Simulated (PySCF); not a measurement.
# CH3: the cost of one run

The runs use PySCF 2.14.0; levels as typed in each script, gas phase, geometry from GFN2-xTB.

## 1. The starting structure

SMILES `[CH3]`, 4 atoms, charge 0, spin multiplicity 2.

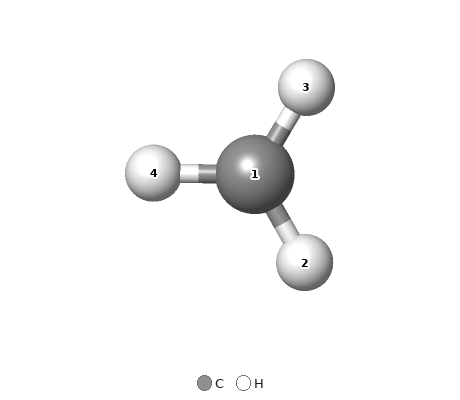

The geometry (carbon grey, hydrogen white); atoms are numbered from 1 in the order of the file.

Geometry (Å):

```
C     0.0000    0.0000    0.0000
H     1.0434    0.2255    0.0000
H    -0.7170    0.7909    0.0000
H    -0.3264   -1.0164    0.0000
```

## 2. Removing and adding an electron (M06-2X/aug-cc-pvdz)

Input file input.py:

```python
import numpy as np
from pyscf import gto, scf, dft
from pyscf.scf import atom_ks, atom_hf
from scipy.linalg import block_diag

def solve(mol, dm0=None, hcore=None):
    mf = (dft.UKS if mol.spin else dft.RKS)(mol, xc='m062x')
    mf.grids.level = 3
    mf = mf.density_fit(auxbasis='def2-universal-jkfit')
    mf.conv_tol, mf.max_cycle = 1e-8, 80
    if hcore is not None:
        mf.get_hcore = lambda *args: hcore
    mf.kernel(dm0)
    if not mf.converged:
        mf = mf.newton().run(mf.mo_coeff, mf.mo_occ, max_cycle=30)
    assert mf.converged, 'SCF not converged'
    return mf

mol = gto.M(atom='''
C      0.00000     0.00000     0.00000
H      1.04339     0.22550     0.00000
H     -0.71697     0.79085     0.00000
H     -0.32640    -1.01635     0.00000
''', basis='aug-cc-pvdz', charge=0, spin=1, verbose=4)
mf = solve(mol)
out = dict(e0=mf.e_tot, dm0=mf.make_rdm1(), c=mf.mo_coeff, occ=mf.mo_occ, eps=mf.mo_energy)
for name, dq, spin in [('cation', 1, 0), ('anion', -1, 0)]:
    ion = mol.copy().set(charge=mol.charge + dq, spin=spin).build()
    mi = solve(ion)
    if spin and dq > 0 and mol.nao < 130:
        c, _, stable, _ = mi.stability(return_status=True)
        if not stable:
            mi = solve(ion, mi.make_rdm1(c, mi.mo_occ))
    print(name, 'vertical energy change / eV', (mi.e_tot - mf.e_tot) * 27.211386)
    out.update({'e_' + name: mi.e_tot, 'dm_' + name: mi.make_rdm1(), 's2_' + name: mi.spin_square()[0], 'eps_' + name: mi.mo_energy, 'occ_' + name: mi.mo_occ})
# spherically averaged free atoms, for the promolecule
atm = atom_ks.get_atm_nrks(mol, xc='m062x')
pro = block_diag(*[(atm[a[0]][2] * atm[a[0]][3]) @ atm[a[0]][2].T for a in mol._atom])
np.savez('result.npz', pro=pro, **out)
```

Run with:

```sh
> OMP_NUM_THREADS=1 python input.py
```

**Question.** How long does this run take on 1 thread of Arm Neoverse N1, shared host, and how much memory does it need?

About 12 s, with a peak of 0.22 GiB.
